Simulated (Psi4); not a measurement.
# GaH5O (SMILES [OH2+][GaH3-]): a chain of runs

Aim: a structure relaxation (PBE/def2-SVP), then the harmonic vibrations of GaH5O. The job is set up through an ASE script.

The calculation is run with Psi4 1.11.

### Step 1. The structure to begin with

The species is GaH5O (7 atoms), meant as a singlet with charge 0. SMILES: `[OH2+][GaH3-]`. The shape is that of a PBE0-D4/def2-TZVP optimisation. The run starts from this shape.

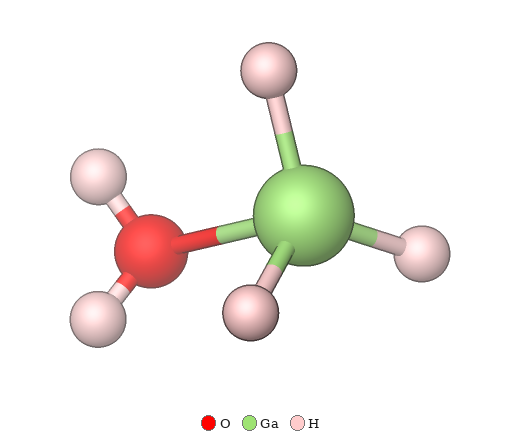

The structure, seen from a chosen angle (oxygen red, gallium green, hydrogen pink).

### Step 2. A structure relaxation at PBE/def2-SVP (density fitting) (run 1)

Input file gah5o.xyz:

```xyz
7
GaH5O
O     -0.245000    -1.218100    -0.170400
Ga     0.157500     0.941300    -0.135800
H     -0.952900    -1.404300     0.454600
H      0.531600    -1.693700     0.141100
H      0.082000     1.250600    -1.673300
H     -1.084700     1.265700     0.785600
H      1.572600     0.790500     0.552500
```

Input file run_ase.py:

```python
import numpy as np
from ase.calculators.psi4 import Psi4
from ase.io import read
from ase.optimize import BFGS

atoms = read('gah5o.xyz')
calc = Psi4(atoms=atoms, method='pbe', basis='def2-SVP', memory='1600MB', num_threads=1, charge=0, multiplicity=1, label='psi4-calc', reference='rks')
atoms.calc = calc

opt = BFGS(atoms)
done = opt.run(fmax=0.01, steps=60)
print('converged:', done)
for s, p in zip(atoms.symbols, atoms.positions):
    print(f'{s:2s} {p[0]:12.6f} {p[1]:12.6f} {p[2]:12.6f}')
```

Started as:

```sh
$ python run_ase.py
```

psi4-calc.dat:

```text
gradient() will perform analytic gradient computation.

   => Loading Basis Set <=

    Name: DEF2-SVP
    Role: ORBITAL
    Keyword: BASIS

         ---------------------------------------------------------
                                   SCF
                              RKS Reference
                        1 Threads,   1525 MiB Core
         ---------------------------------------------------------

  ==> Geometry <==

    Molecular point group: c1
    Full point group: C1

    Geometry (in Angstrom), charge = 0, multiplicity = 1:

       Center              X                  Y                   Z               Mass
    ------------   -----------------  -----------------  -----------------  -----------------
         O           -0.329270861442    -1.736675382542    -0.054687284328    15.994914619570
         GA           0.079660437340     0.436242269119    -0.001896614354    68.925573500000
         H           -1.026155848488    -1.898929297265     0.610771985969     1.007825032230
         H            0.461667844835    -2.186118656116     0.301857520038     1.007825032230
         H            0.007378694132     0.771651721188    -1.545317551188     1.007825032230
         H           -1.168040962443     0.761613515022     0.932989369677     1.007825032230
         H            1.502907316831     0.279290920451     0.697335808463     1.007825032230

  Running in c1 symmetry.

  Rotational constants: A =      1.83279  B =      0.21748  C =      0.21554 [cm^-1]
  Rotational constants: A =  54945.72958  B =   6519.76904  C =   6461.82292 [MHz]
  Nuclear repulsion =  117.670075501171695

  Charge       = 0
  Multiplicity = 1
  Electrons    = 44
  Nalpha       = 22
  Nbeta        = 22

  ==> Algorithm <==

  SCF Algorithm Type is DF.
  DIIS enabled.
  MOM disabled.
  Fractional occupation disabled.
  Guess Type is SAD.
  Energy threshold   = 1.00e-08
  Density threshold  = 1.00e-08
  Integral threshold = 1.00e-12

  ==> Primary Basis <==

  Basis Set: DEF2-SVP
    Blend: DEF2-SVP
    Number of shells: 33
    Number of basis functions: 71
    Number of Cartesian functions: 75
    Spherical Harmonics?: true
    Max angular momentum: 2

  ==> DFT Potential <==

   => LibXC <=

    Version 7.1.2

   => Composite Functional: PBE <=

    PBE GGA Exchange-Correlation Functional

    Deriv               =              1
    GGA                 =           TRUE
    Meta                =          FALSE

    Exchange Hybrid     =          FALSE
    MP2 Hybrid          =          FALSE

   => Exchange Functionals <=

    1.0000     XC_GGA_X_PBE

   => Correlation Functionals <=

    1.0000     XC_GGA_C_PBE

   => LibXC Density Thresholds  <==

    XC_GGA_C_PBE:  1.00E-12
    XC_GGA_X_PBE:  1.00E-15

   => Molecular Quadrature <=

    Radial Scheme          =       TREUTLER
    Pruning Scheme         =           NONE
    Nuclear Scheme         =       TREUTLER

    Blocking Scheme        =         OCTREE
    BS radius alpha        =              1
    Pruning alpha          =              1
    Radial Points          =             75
    Spherical Points       =            302
    Total Points           =         152721
    Total Blocks           =           1190
    Max Points             =            256
    Max Functions          =             71
    Weights Tolerance      =       1.00E-15

   => Loading Basis Set <=

    Name: (DEF2-SVP AUX)
    Role: JKFIT
    Keyword: DF_BASIS_SCF

  ==> Integral Setup <==

  DFHelper Memory: AOs need 0.019 GiB; user supplied 0.867 GiB.
  SCF_SUBTYPE=INCORE selected. In-core MEM_DF algorithm will be used.
  Using in-core AOs.

  ==> MemDFJK: Density-Fitted J/K Matrices <==

    J tasked:                   Yes
    K tasked:                    No
    wK tasked:                   No
    Memory [MiB]:               887
    Algorithm:                 Core
    Schwarz Cutoff:           1E-12
    Mask sparsity (%):       0.2380
    Fitting Condition:        1E-10

   => Auxiliary Basis Set <=

  Basis Set: (DEF2-SVP AUX)
    Blend: DEF2-UNIVERSAL-JKFIT
    Number of shells: 115
    Number of basis functions: 433
    Number of Cartesian functions: 564
    Spherical Harmonics?: true
    Max angular momentum: 5

  Cached 100.0% of DFT collocation blocks in 0.251 [GiB].

  Minimum eigenvalue in the overlap matrix is 2.3646670236E-02.
  Reciprocal condition number of the overlap matrix is 5.2238357310E-03.
    Using symmetric orthogonalization.

  ==> Pre-Iterations <==

  SCF Guess: Superposition of Atomic Densities via on-the-fly atomic UHF (no occupation information).

   -------------------------
    Irrep   Nso     Nmo
   -------------------------
     A         71      71
   -------------------------
    Total      71      71
   -------------------------

  ==> Iterations <==

                           Total Energy        Delta E     RMS |[F,P]|

   @DF-RKS iter SAD: -1999.02146638327395   -1.99902e+03   0.00000e+00
   @DF-RKS iter   1: -2000.28627539397939   -1.26481e+00   3.72493e-02 ADIIS/DIIS
   @DF-RKS iter   2: -1947.26314697169300    5.30231e+01   1.06307e-01 ADIIS
   @DF-RKS iter   3: -1999.95048147654211   -5.26873e+01   5.06097e-02 ADIIS/DIIS
   @DF-RKS iter   4: -2002.32670888203938   -2.37623e+00   4.65153e-03 ADIIS/DIIS
   @DF-RKS iter   5: -2002.29970834396545    2.70005e-02   6.15012e-03 ADIIS/DIIS
   @DF-RKS iter   6: -2002.37052653321143   -7.08182e-02   4.97564e-04 ADIIS/DIIS
   @DF-RKS iter   7: -2002.37105130417444   -5.24771e-04   4.80287e-05 DIIS
   @DF-RKS iter   8: -2002.37105873384530   -7.42967e-06   9.35409e-06 DIIS
   @DF-RKS iter   9: -2002.37105915111829   -4.17273e-07   2.71910e-06 DIIS
   @DF-RKS iter  10: -2002.37105918390080   -3.27825e-08   5.38489e-07 DIIS
   @DF-RKS iter  11: -2002.37105918480779   -9.06994e-10   4.92109e-08 DIIS
   @DF-RKS iter  12: -2002.37105918481029   -2.50111e-12   1.20551e-08 DIIS
   @DF-RKS iter  13: -2002.37105918480938    9.09495e-13   1.29099e-09 DIIS
  Energy and wave function converged.

  ==> Post-Iterations <==

   Electrons on quadrature grid:
      Ntotal   =   44.0000033719 ; deviation = 3.372e-06

    Orbital Energies [Eh]
    ---------------------

    Doubly Occupied:

       1A   -370.868358     2A    -45.288454     3A    -40.145636
       4A    -40.142509     5A    -40.142369     6A    -18.837051
       7A     -5.235711     8A     -3.569365     9A     -3.559823
      10A     -3.559406    11A     -0.979696    12A     -0.702510
      13A     -0.697974    14A     -0.697560    15A     -0.693842
      16A     -0.693655    17A     -0.540584    18A     -0.435677
      19A     -0.373324    20A     -0.318952    21A     -0.239499
      22A     -0.236428

    Virtual:

      23A     -0.045622    24A      0.021545    25A      0.051800
      26A      0.059104    27A      0.073130    28A      0.076119
      29A      0.146340    30A      0.241492    31A      0.244495
      32A      0.275338    33A      0.319732    34A      0.345226
      35A      0.452721    36A      0.454242    37A      0.484376
      38A      0.521810    39A      0.527723    40A      0.699038
      41A      0.765440    42A      0.769678    43A      0.879880
      44A      0.920217    45A      0.933900    46A      1.145835
      47A      1.233099    48A      1.324423    49A      1.357391
      50A      1.484116    51A      1.555055    52A      1.610218
      53A      1.641260    54A      1.650412    55A      1.659440
      56A      1.677499    57A      1.723626    58A      1.835909
      59A      1.839876    60A      2.008155    61A      2.055405
      62A      2.095803    63A      2.102964    64A      2.273630
      65A      2.409686    66A      2.411559    67A      2.777467
      68A      2.813426    69A      2.993197    70A      3.322841
      71A      3.654118

    Final Occupation by Irrep:
              A
    DOCC [    22 ]
    NA   [    22 ]
    NB   [    22 ]

  @DF-RKS Final Energy: -2002.37105918480938

   => Energetics <=

    Nuclear Repulsion Energy =            117.6700755011716950
    One-Electron Energy =               -3024.5561474105688831
    Two-Electron Energy =                 989.5352126644576174
    DFT Exchange-Correlation Energy =     -85.0201999398696415
    Empirical Dispersion Energy =           0.0000000000000000
    VV10 Nonlocal Energy =                  0.0000000000000000
    Total Energy =                      -2002.3710591848093827

Computation Completed

Properties will be evaluated at   0.000000,   0.000000,   0.000000 [a0]

Properties computed using the SCF density matrix

 Multipole Moments:

 ------------------------------------------------------------------------------------
     Multipole            Electronic (a.u.)      Nuclear  (a.u.)        Total (a.u.)
 ------------------------------------------------------------------------------------

 L = 1.  Multiply by 2.5417464519 to convert [e a0] to [Debye]
 Dipole X            :          0.5844727           -0.7312036           -0.1467309
 Dipole Y            :          3.5482379           -4.9933831           -1.4451452
 Dipole Z            :         -0.3972066            0.9474025            0.5501959
 Magnitude           :                                                    1.5532837

 ------------------------------------------------------------------------------------

	total time  =          6 seconds =       0.10 minutes

         ------------------------------------------------------------
                                   SCF GRAD
         ------------------------------------------------------------

  ==> Geometry <==

    Molecular point group: c1
    Full point group: C1

    Geometry (in Angstrom), charge = 0, multiplicity = 1:

       Center              X                  Y                   Z               Mass
    ------------   -----------------  -----------------  -----------------  -----------------
         O           -0.329270861442    -1.736675382542    -0.054687284328    15.994914619570
         GA           0.079660437340     0.436242269119    -0.001896614354    68.925573500000
         H           -1.026155848488    -1.898929297265     0.610771985969     1.007825032230
         H            0.461667844835    -2.186118656116     0.301857520038     1.007825032230
         H            0.007378694132     0.771651721188    -1.545317551188     1.007825032230
         H           -1.168040962443     0.761613515022     0.932989369677     1.007825032230
         H            1.502907316831     0.279290920451     0.697335808463     1.007825032230

  Nuclear repulsion =  117.670075501171695

  ==> Basis Set <==

  Basis Set: DEF2-SVP
    Blend: DEF2-SVP
    Number of shells: 33
    Number of basis functions: 71
    Number of Cartesian functions: 75
    Spherical Harmonics?: true
    Max angular momentum: 2

  ==> DFJKGrad: Density-Fitted SCF Gradients <==

    Gradient:                    1
    J tasked:                  Yes
    K tasked:                   No
    wK tasked:                  No
    Integrals threads:           1
    Memory [MiB]:             1144
    Schwarz Cutoff:          1E-12
    Fitting Condition:       1E-10

   => Auxiliary Basis Set <=

  Basis Set: (DEF2-SVP AUX)
    Blend: DEF2-UNIVERSAL-JKFIT
    Number of shells: 115
    Number of basis functions: 433
    Number of Cartesian functions: 564
    Spherical Harmonics?: true
    Max angular momentum: 5

  ==> DFT Potential <==

   => LibXC <=

    Version 7.1.2

   => Composite Functional: PBE <=

    PBE GGA Exchange-Correlation Functional

    Deriv               =              1
    GGA                 =           TRUE
    Meta                =          FALSE

    Exchange Hybrid     =          FALSE
    MP2 Hybrid          =          FALSE

   => Exchange Functionals <=

    1.0000     XC_GGA_X_PBE

   => Correlation Functionals <=

    1.0000     XC_GGA_C_PBE

   => LibXC Density Thresholds  <==

    XC_GGA_C_PBE:  1.00E-12
    XC_GGA_X_PBE:  1.00E-15

   => Molecular Quadrature <=

    Radial Scheme          =       TREUTLER
    Pruning Scheme         =           NONE
    Nuclear Scheme         =       TREUTLER

    Blocking Scheme        =         OCTREE
    BS radius alpha        =              1
    Pruning alpha          =              1
    Radial Points          =             75
    Spherical Points       =            302
    Total Points           =         152721
    Total Blocks           =           1190
    Max Points             =            256
    Max Functions          =             71
    Weights Tolerance      =       1.00E-15

  -Total Gradient:
     Atom            X                  Y                   Z
    ------   -----------------  -----------------  -----------------
       1        0.000002674868     0.000093187854    -0.000065878606
       2        0.000018377807     0.000034959766    -0.000005990139
       3        0.000117646038    -0.000066242596     0.000053515467
       4       -0.000109925641    -0.000042577170     0.000043432984
       5        0.000011488438     0.000007880792    -0.000034566479
       6        0.000028637408    -0.000015969310     0.000005417745
       7       -0.000062378723    -0.000000433967     0.000015609553

	total time  =          1 seconds =       0.02 minutes
```

The script printed:

```text
Step     Time          Energy          fmax
BFGS:    0 hh:mm:ss   -54487.276385        0.923904
BFGS:    1 hh:mm:ss   -54487.287138        0.226500
BFGS:    2 hh:mm:ss   -54487.288522        0.113400
BFGS:    3 hh:mm:ss   -54487.290067        0.132515
BFGS:    4 hh:mm:ss   -54487.290784        0.104645
BFGS:    5 hh:mm:ss   -54487.291041        0.057156
BFGS:    6 hh:mm:ss   -54487.291181        0.050578
BFGS:    7 hh:mm:ss   -54487.291382        0.064852
BFGS:    8 hh:mm:ss   -54487.291525        0.053153
BFGS:    9 hh:mm:ss   -54487.291589        0.019068
BFGS:   10 hh:mm:ss   -54487.291609        0.017925
BFGS:   11 hh:mm:ss   -54487.291628        0.019313
BFGS:   12 hh:mm:ss   -54487.291659        0.028359
BFGS:   13 hh:mm:ss   -54487.291688        0.021948
BFGS:   14 hh:mm:ss   -54487.291708        0.015150
BFGS:   15 hh:mm:ss   -54487.291723        0.016167
BFGS:   16 hh:mm:ss   -54487.291743        0.024367
BFGS:   17 hh:mm:ss   -54487.291773        0.030389
BFGS:   18 hh:mm:ss   -54487.291803        0.026964
BFGS:   19 hh:mm:ss   -54487.291822        0.014877
BFGS:   20 hh:mm:ss   -54487.291831        0.010569
BFGS:   21 hh:mm:ss   -54487.291837        0.015151
BFGS:   22 hh:mm:ss   -54487.291845        0.012627
BFGS:   23 hh:mm:ss   -54487.291851        0.010443
BFGS:   24 hh:mm:ss   -54487.291855        0.007468
converged: True
O     -0.253238    -1.236123    -0.195850
Ga     0.155693     0.936795    -0.143060
H     -0.950123    -1.398377     0.469609
H      0.537700    -1.685566     0.160695
H      0.083411     1.272204    -1.686480
H     -1.092009     1.262166     0.791826
H      1.578940     0.779844     0.556173
```

It took 3.2 min on 1 thread of Intel Xeon Platinum 8259CL at 2.50GHz (Skylake/Cascade Lake), shared host; peak memory 1 GiB.

Steps, from the record of the run:

```
step  energy from the first frame kept (eV)  largest force (eV/Å)
   0                                 0.0000                0.9239
   1                                -0.0108                0.2265
   2                                -0.0121                0.1134
   3                                -0.0137                0.1325
   4                                -0.0144                0.1046
   5                                -0.0147                0.0572
   6                                -0.0148                0.0506
   7                                -0.0150                0.0649
   8                                -0.0151                0.0531
   9                                -0.0152                0.0191
  10                                -0.0152                0.0179
  11                                -0.0152                0.0193
  12                                -0.0153                0.0284
  13                                -0.0153                0.0219
  14                                -0.0153                0.0151
  15                                -0.0153                0.0162
  16                                -0.0154                0.0244
  17                                -0.0154                0.0304
  18                                -0.0154                0.0270
  19                                -0.0154                0.0149
  20                                -0.0154                0.0106
  21                                -0.0155                0.0152
  22                                -0.0155                0.0126
  23                                -0.0155                0.0104
  24                                -0.0155                0.0075
```

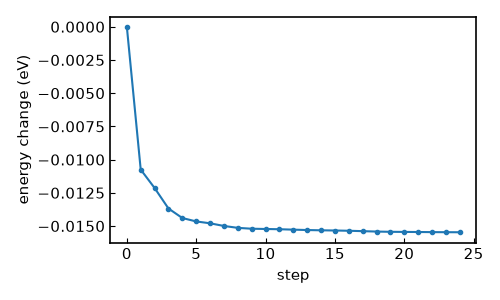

Energy along the run.

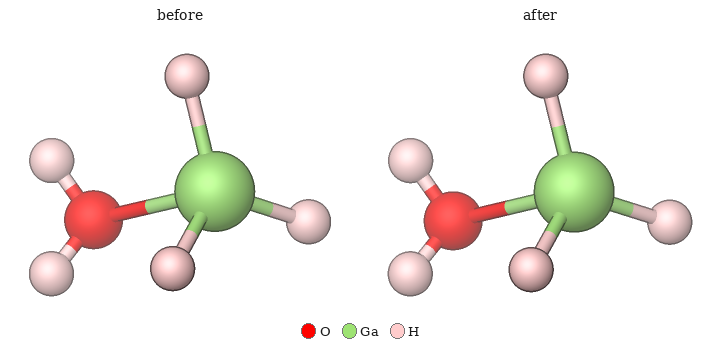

Before and after, at one scale.

After the run. Bond lengths: O1–Ga2 2.212 Å, O1–H3 0.977 Å, O1–H4 0.977 Å, Ga2–H5 1.581 Å, Ga2–H6 1.593 Å, Ga2–H7 1.593 Å. Angles: O1–Ga2–H5 100.2°, O1–Ga2–H6 94.0°, O1–Ga2–H7 94.5°, Ga2–O1–H3 106.2°, Ga2–O1–H4 107.1°, H5–Ga2–H6 119.6°, H5–Ga2–H7 119.3°, H6–Ga2–H7 117.5°, H3–O1–H4 104.6°.

(Continued in part 2 of 2.)
